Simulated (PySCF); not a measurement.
# NMR shielding calculation, with input and output: C₄H₃ClFNSe

- system: C₄H₃ClFNSe, SMILES FCc1c[se]c(Cl)n1
- method: GIAO wB97X/pcSseg-1 NMR shielding, non-relativistic, gas phase (PySCF 2.14.0)

The geometry comes from this level: GFN2-xTB. Figures and captions count atoms from 1; the log counts them from 0 in places.

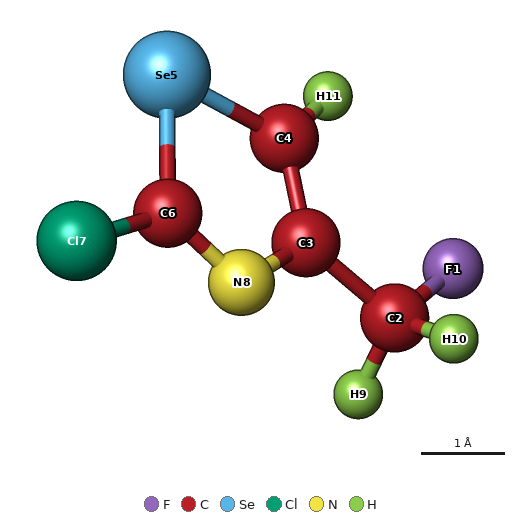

Figure 1. The structure as given in the input (ball-and-stick view, seen at a tilt; atoms are numbered from 1 in the order of the input). Bond lengths as drawn: C–C 1.36 to 1.50 Å, C–Cl 1.69 Å, C–F 1.37 Å, C–H 1.07 to 1.10 Å, C–N 1.28 to 1.36 Å and C–Se 1.86 to 1.90 Å.

## The input
```
{"job": {"kind": "nmr", "xc": "wB97X", "basis": "pcSseg-1", "pop": true}, "charge": 0, "multiplicity": 1}
F     -2.535863     0.105471     0.257420
C     -1.515987    -0.705364    -0.159220
C     -0.189059    -0.032212     0.000132
C      0.010521     1.221612     0.487081
Se     1.816538     1.656235     0.511320
C      2.003535    -0.094670    -0.208567
Cl     3.516266    -0.732624    -0.590556
N      0.911082    -0.738076    -0.375127
H     -1.556584    -1.622167     0.439944
H     -1.698468    -0.949178    -1.212081
H     -0.756558     1.893644     0.823690
```

The first line tells a small driver script what to run in PySCF; the rest is the geometry in Å.

Machine: 1 CPU thread, shared host.

Run as:
```bash
OMP_NUM_THREADS=1 python <driver script> task.json out
```

## Log
```
coarse grid: 52208 points
cycle   1  E = -3170.0687563064  dE =  8.053e-01  |g| = 9.825e-01  |ddm| = 3.503e+00
cycle   2  E = -3170.0708477449  dE = -2.091e-03  |g| = 9.040e-01  |ddm| = 1.152e+00
cycle   3  E = -3170.1980439467  dE = -1.272e-01  |g| = 1.316e-01  |ddm| = 6.390e-01
cycle   4  E = -3170.2014216741  dE = -3.378e-03  |g| = 4.961e-02  |ddm| = 1.325e-01
cycle   5  E = -3170.2019005258  dE = -4.789e-04  |g| = 1.126e-02  |ddm| = 4.962e-02
cycle   6  E = -3170.2019433581  dE = -4.283e-05  |g| = 6.345e-03  |ddm| = 2.060e-02
cycle   7  E = -3170.2019544430  dE = -1.108e-05  |g| = 1.343e-03  |ddm| = 8.781e-03
cycle   8  E = -3170.2019559200  dE = -1.477e-06  |g| = 6.722e-04  |ddm| = 3.814e-03
final grid: 108368 points
cycle   9  E = -3170.2016921222  dE = -1.051e-06  |g| = 1.011e-03  |ddm| = 2.772e-03
cycle  10  E = -3170.2016921213  dE =  9.213e-10  |g| = 1.128e-03  |ddm| = 1.524e-03
cycle  11  E = -3170.2016923692  dE = -2.479e-07  |g| = 1.266e-04  |ddm| = 9.202e-04
cycle  12  E = -3170.2016923772  dE = -8.031e-09  |g| = 6.620e-05  |ddm| = 2.085e-04
cycle  13  E = -3170.2016923802  dE = -2.941e-09  |g| = 2.174e-05  |ddm| = 1.616e-04
cycle  14  E = -3170.2016923805  dE = -3.379e-10  |g| = 1.135e-05  |ddm| = 5.602e-05
```

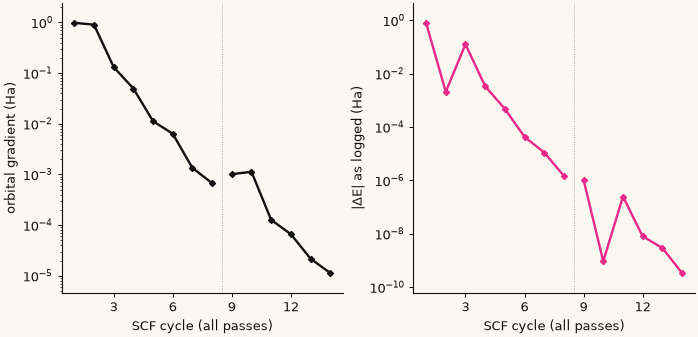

Figure 2. Convergence of the self-consistent field: orbital gradient and size of the energy change against the SCF cycle. The dotted line marks the change from a coarse to the final integration grid. The first 8 cycles use a coarse grid, the final grid takes over at cycle 9, and the field converges after 14 cycles in all.

```
converged SCF energy = -3170.2016923805

GIAO shielding tensors (ppm)
atom      isotropic    diamagn.    paramagn.     s11        s22        s33       span
  0 F      443.965     470.568     -26.603    423.095    428.182    480.617     57.522
  1 C      103.222     236.631    -133.408     74.192     79.628    155.846     81.654
  2 C       33.993     257.109    -223.116    -45.698     48.820     98.856    144.554
  3 C       59.067     253.874    -194.807    -23.981     63.491    137.691    161.672
  4 Se     973.873    2997.778   -2023.905    262.927   1265.679   1393.013   1130.086
  5 C       10.202     253.824    -243.622    -81.553     44.040     68.119    149.672
  6 Cl     660.286    1144.738    -484.452    364.883    618.093    997.882    633.000
  7 N      -84.230     330.955    -415.184   -364.430    -80.263    192.004    556.435
  8 H       25.909      26.662      -0.753     21.033     26.882     29.813      8.779
  9 H       25.910      26.659      -0.749     21.044     26.878     29.807      8.763
 10 H       24.475      31.244      -6.769     20.726     23.854     28.844      8.118
```

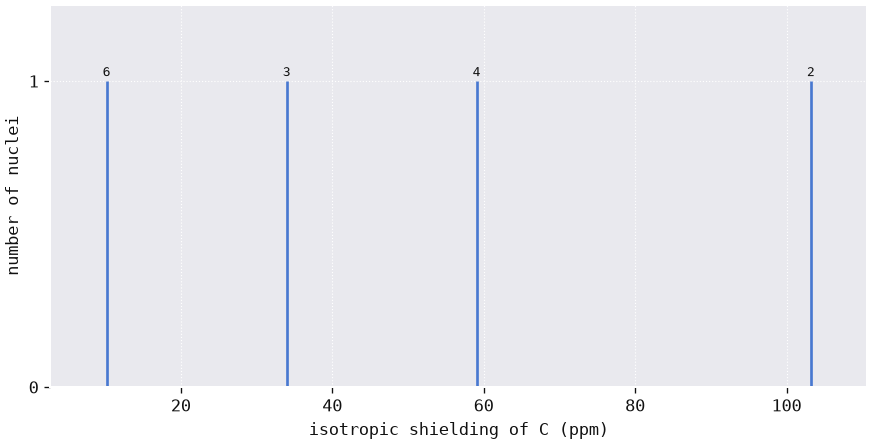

Figure 3. Isotropic shieldings of the carbon nuclei in this fixed geometry, labelled by atom number; shielding grows to the right, so chemical shift grows to the left. The least shielded is C6 (10.2 ppm), the most shielded C2 (103.2 ppm).

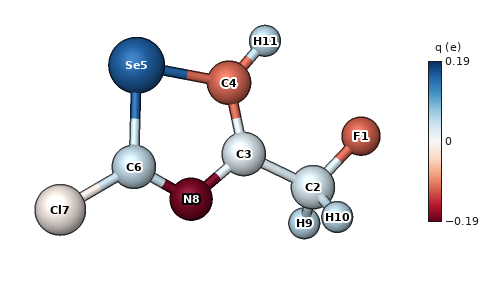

Figure 4. Hirshfeld charges, as the colour of each atom (ball-and-stick view, seen at a tilt; atoms are numbered from 1 in the order of the input). By element: F −0.11, C −0.11 to +0.04, Se +0.16, Cl −0.01, N −0.18 and H +0.05 e.

## Results in brief

```json
{"quantity": "outcome", "value": "converged"}
{"quantity": "total energy", "value": "−3170.201692 hartree"}
{"quantity": "HOMO", "value": "−9.30 eV"}
{"quantity": "LUMO", "value": "0.68 eV"}
{"quantity": "dipole moment", "value": "1.11 D"}
{"quantity": "isotropic shielding, F", "value": "444.0 ppm"}
{"quantity": "isotropic shielding, C", "value": "10.2 to 103.2 ppm"}
{"quantity": "isotropic shielding, Se", "value": "973.9 ppm"}
{"quantity": "isotropic shielding, Cl", "value": "660.3 ppm"}
{"quantity": "isotropic shielding, N", "value": "−84.2 ppm"}
{"quantity": "wall time", "value": "35 s"}
{"quantity": "peak memory", "value": "0.95 GiB"}
```

Settings chosen away from the usual ones: wB97X/pcSseg-1. Spin–orbit coupling is left out, which matters for the heavy atoms.

Hardware used: one thread of Arm Neoverse V2. The machine was shared with other jobs.
